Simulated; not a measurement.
# LiH (001) on Al(100): work function and capacitance

How does LiH (001) on Al(100) act as a gate dielectric or work-function layer?

Program: an electronic-structure code. Level of theory: plane-wave DFT, PBE-D3(BJ), built-in PAW (set soft_1); PAW set soft_1, in the first sound run; inputs show where later runs differ. Results are calculated unless marked as measured.

## (1) The starting structure

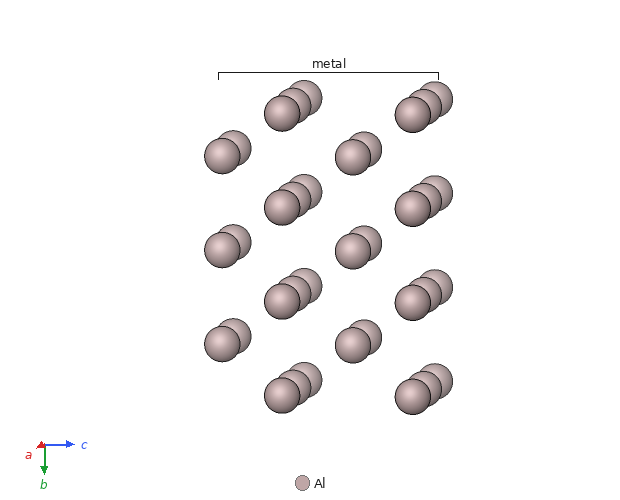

The starting structure, seen from the side, with the c axis across the page (aluminium light grey). 2×3×1 cells are drawn. Some periodic images of atoms are drawn too.

The cell holds 4 atoms: 4 Al. Its edges and angles: a = 2.885 Å, b = 2.885 Å, c = 24.039 Å, α = 90.0°, β = 90.0°, γ = 90.0°. Vacuum lies along c.

## (2) The bare metal

The metal alone, strained to the film's lattice, gives the work function from which the change is counted. The dipole correction removes the false field that a one-sided slab makes across the periodic vacuum, so each face gets a flat vacuum level of its own.

input.yaml reads:

```yaml
crystal:
  lattice:
    - [2.88499567, 0.0, 0.0]
    - [0.0, 2.88499567, 0.0]
    - [0.0, 0.0, 24.0392383477]
  atoms:
    - { symbol: Al, position: [0.5, 0.5, 0.3743879016] }
    - { symbol: Al, position: [0.0, 0.0, 0.4581293005] }
    - { symbol: Al, position: [0.5, 0.5, 0.5418706995] }
    - { symbol: Al, position: [0.0, 0.0, 0.6256120984] }
kpoints:
  mp_grid: { grid: [12, 12, 1] }
hamiltonian:
  xc: pbe
  dispersion: d3bj
  pseudopotentials: { kind: paw, paw: { folder: soft_1 } }
scf:
  occupations: { method: fermi_dirac, width: 0.1 }
  convergence: { dr2_threshold: 1.0e-09 }
efield:
  axis: 3
  dipole_correction: true
  ramp_position: 0.97
  ramp_width: 0.06
relax:
  f_tol: 0.01
  max_steps: 90
  constraints: [{ sites: [0, 1] }]
output:
  write_potential: true
  write_density: true
  volumetric_format: npy
```

The run is started by

```
dft run input.yaml --threads 2 --pin off --max-ram 3072MiB --backend cpu --events-out ev --progress --plain --runs-dir out
```

Planned after this: film on the metal, relaxed, 6 atoms, units 1; single point, 6 atoms, units 1, field 0.1 V/Å; single point, 6 atoms, units 1, field -0.1 V/Å; film on the metal, relaxed, 8 atoms, units 2; atoms held, 8 atoms, units 2, field 0.1 V/Å; atoms held, 8 atoms, units 2, field -0.1 V/Å; film on the metal, relaxed, 10 atoms, units 3; atoms held, 10 atoms, units 3, field 0.1 V/Å; single point, 10 atoms, units 3, field -0.1 V/Å; film on the metal, relaxed, 14 atoms, units 5; atoms held, 14 atoms, units 5, field 0.1 V/Å; atoms held, 14 atoms, units 5, field -0.1 V/Å; work function against thickness; the same run with other settings: scf.mixing.preconditioner = "ldos".

Q: Predict the work function with 5 units.

The thickest film changes the work function by -1.35 eV, to 2.95 eV; no ε of the film was obtained. The change is set by the first layers and then levels off. A fall is what compression of the metal's electron tail, or electrons passing from film to metal, would give.

- work function of the strained metal: 4.31 eV
- work function with 1 unit: 3.14 eV
- work function with 2 units: 2.96 eV
- work function with 3 units: 2.97 eV
- work function with 5 units: 2.95 eV

In some field runs the program warns of electrons in the vacuum, so the response of those films is left out. Film thickness counts from the metal's top layer to the film's top atom, and the fit includes the thinnest film, which has no interior. The metal is strained by 0.74 % against its tabulated lattice to fit the film, and one registry was run.

Wall times in the study that this comes from, which may hold more runs than are used here (PBE-D3(BJ), k-mesh 12×12×1, cutoff 420 eV), all on 2 threads of Arm Neoverse N1, shared host:

| run | formula | atoms | runs | wall time |
| --- | --- | --- | --- | --- |
| relaxation of atoms | Al | 4 | 1 | 22 s |
| relaxation of atoms | LiAl4H | 6 | 1 | 38 s |
| SCF | LiAl4H | 6 | 2 | 13 to 15 s each |
| relaxation of atoms and DOS | LiAl2H | 8 | 1 | 92 s |
| SCF | LiAl2H | 8 | 2 | 19 s each |
| relaxation of atoms | Li3Al4H3 | 10 | 1 | 74 s |
| SCF | Li3Al4H3 | 10 | 2 | 26 to 29 s each |
| relaxation of atoms | Li5Al4H5 | 14 | 1 | 1.8 min |
| SCF | Li5Al4H5 | 14 | 2 | 48 to 51 s each |
| SCF (altered settings) | LiAl4H | 6 | 1 | 13 s |

[Logs are printed without paths, hosts, clocks, repeated set-up lines and the standing remarks that a program may print on its own settings, such as how far it seeks lower states.]

[Hosts, paths, dates, database ids (printed as entryN), source tags and the programs' standing remarks are cut or masked in the printed files.]

[Maps of the electrostatic potential energy from the program leave out the sawtooth potential of an applied field or a dipole correction, so their vacuum need not be flat; planar profiles and work functions include it.]
